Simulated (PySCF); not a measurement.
## Electronic structure of C₂H₁₁B₂NSi in real space

```json
{"atom": "B", "x (Å)": "-1.4732", "y (Å)": "1.8298", "z (Å)": "0.1381"}
{"atom": "Si", "x (Å)": "-1.8543", "y (Å)": "0.2265", "z (Å)": "-0.9228"}
{"atom": "N", "x (Å)": "-0.4548", "y (Å)": "-0.8360", "z (Å)": "-0.6965"}
{"atom": "B", "x (Å)": "0.6881", "y (Å)": "-0.6056", "z (Å)": "0.0575"}
{"atom": "C", "x (Å)": "1.8514", "y (Å)": "-1.6848", "z (Å)": "0.1713"}
{"atom": "C", "x (Å)": "0.8265", "y (Å)": "0.7711", "z (Å)": "0.8362"}
{"atom": "H", "x (Å)": "-1.9840", "y (Å)": "1.9811", "z (Å)": "1.1889"}
{"atom": "H", "x (Å)": "-1.1130", "y (Å)": "2.8200", "z (Å)": "-0.3886"}
{"atom": "H", "x (Å)": "-1.9596", "y (Å)": "0.3328", "z (Å)": "-2.3966"}
{"atom": "H", "x (Å)": "-2.9973", "y (Å)": "-0.6400", "z (Å)": "-0.5519"}
{"atom": "H", "x (Å)": "-0.5142", "y (Å)": "-1.7183", "z (Å)": "-1.1838"}
{"atom": "H", "x (Å)": "1.7443", "y (Å)": "-2.5057", "z (Å)": "-0.5346"}
{"atom": "H", "x (Å)": "1.8687", "y (Å)": "-2.1200", "z (Å)": "1.1697"}
{"atom": "H", "x (Å)": "2.8322", "y (Å)": "-1.2403", "z (Å)": "0.0139"}
{"atom": "H", "x (Å)": "0.9362", "y (Å)": "0.6396", "z (Å)": "1.9114"}
{"atom": "H", "x (Å)": "-0.0776", "y (Å)": "1.3989", "z (Å)": "0.6852"}
{"atom": "H", "x (Å)": "1.6735", "y (Å)": "1.3630", "z (Å)": "0.4926"}
```

Geometry: GFN2-xTB.

Level of theory: PBE0/pcSseg-1, SCF density, gas phase, non-relativistic (PySCF).

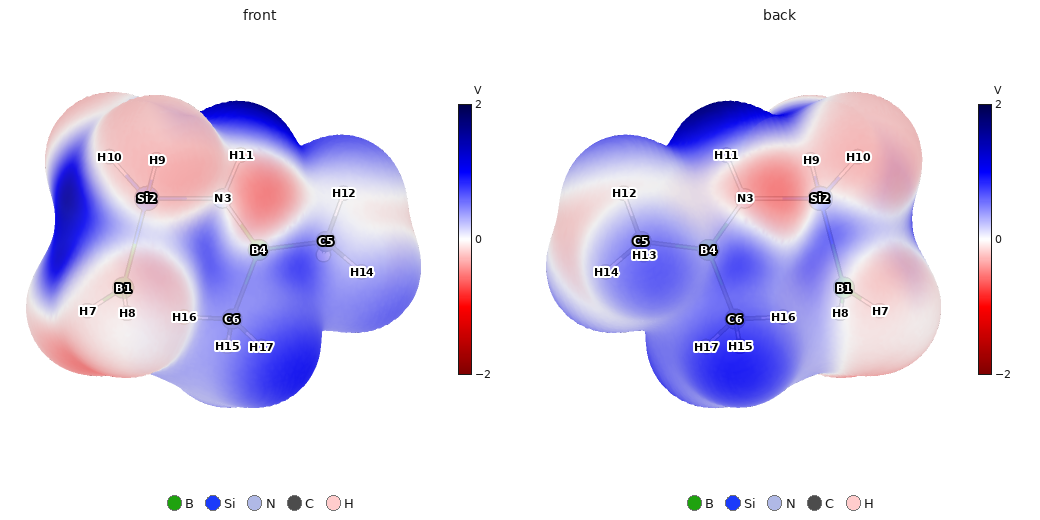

Figure 1. The electrostatic potential painted on the density surface at 0.002 e/bohr³, seen from the front and from behind; the colour scale runs from red (negative) to blue (positive).

### Which sites attract a positive test charge, and which a negative one?

A positive charge is drawn to the negative regions and a negative charge to the positive ones. The most negative region (about −0.5 V) lies over N3, the most positive (about +1.6 V) over H11.

### What dipole moment does the calculation give?

Its dipole moment is 1.17 D.

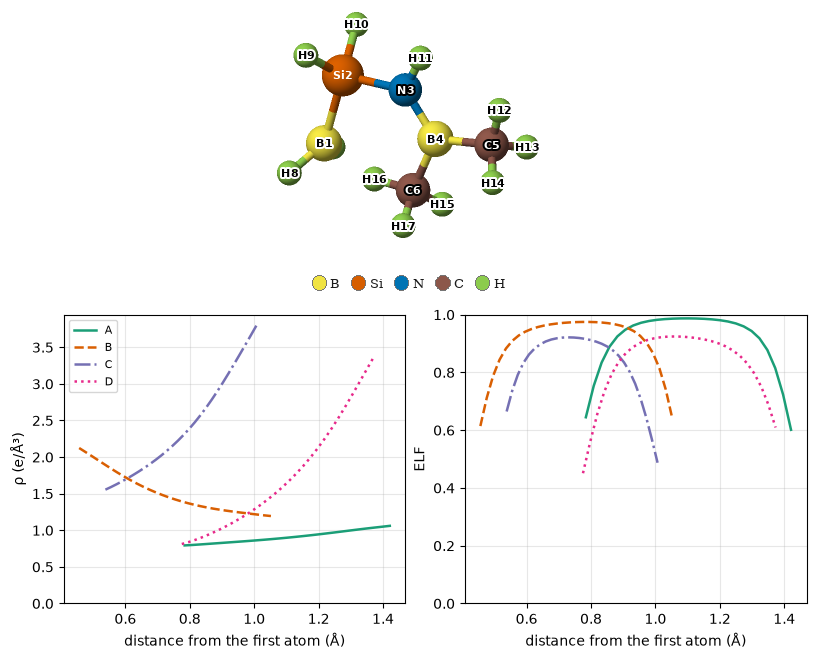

Figure 2. Total electron density and electron localisation function along straight lines between neighbouring atoms. The curves leave out the atomic cores. The structure is drawn too.

### Which curve belongs to which contact (B–N, C–B, Si–B and Si–N)? The first atom named is at distance zero.

Curve A: Si–B (1.96 Å): ρ at the midpoint is about 0.85 e/Å³; the ELF peaks at about 1 between the atoms: a covalent bond. Curve B: C–B (1.59 Å): ρ at the midpoint is about 1.4 e/Å³; the ELF peaks at about 1 between the atoms, as expected for a shared electron pair. Curve C: B–N (1.39 Å): ρ is about 2 e/Å³ halfway; the ELF peaks at about 0.90 between the atoms (a polar covalent bond). Curve D: Si–N (1.77 Å): ρ is about 1 e/Å³ halfway; the ELF peaks at about 0.90 between the atoms, as expected for a polar covalent bond.

Time and hardware: the PBE0/pcSseg-1 NMR shielding run behind this (17 atoms in its input) took 51 s on one thread of Arm Neoverse N1, with a peak memory of 0.75 GiB. The host was shared, so the time is rough.
